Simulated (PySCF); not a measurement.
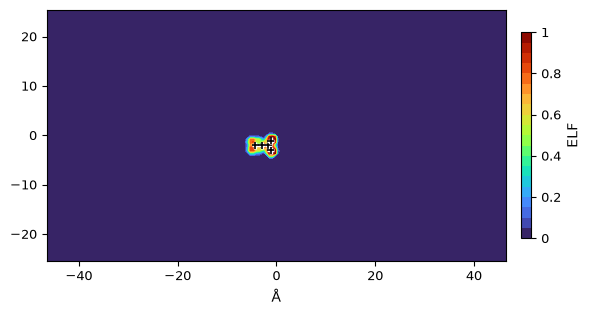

The ELF on a plane through atoms (crosses mark nuclei in the plane; grey discs cover the cores).

Theory: PBE0-D3(BJ)/def2-TZVP, SCF density, gas phase in PySCF.

Candidates:
A. AsF$_{3}$···PH$_{3}$ (SMILES F[As](F)F.P)
B. C$_{3}$H$_{4}$···FLi$_{2}$···Li (charge +3, doublet)

**Which system is this?**

Candidate B: C$_{3}$H$_{4}$···FLi$_{2}$···Li on the plane of atoms C2, C3 and H8, which holds C and H. C–C (1.32 Å): the ELF peaks at about 0.85 between the atoms (a short, multiple covalent bond). C–H (1.10 Å): the ELF climbs to about 1 towards the hydrogen, as it does in any bond to H; a covalent bond by its length.

Run times: of two timed runs behind this (inputs of 8 to 11 atoms), the shorter took 28 s of wall time and the longer 5.8 min, on one thread of Arm Neoverse V1 or Intel Xeon 6975P-C. The hosts were shared with other jobs.
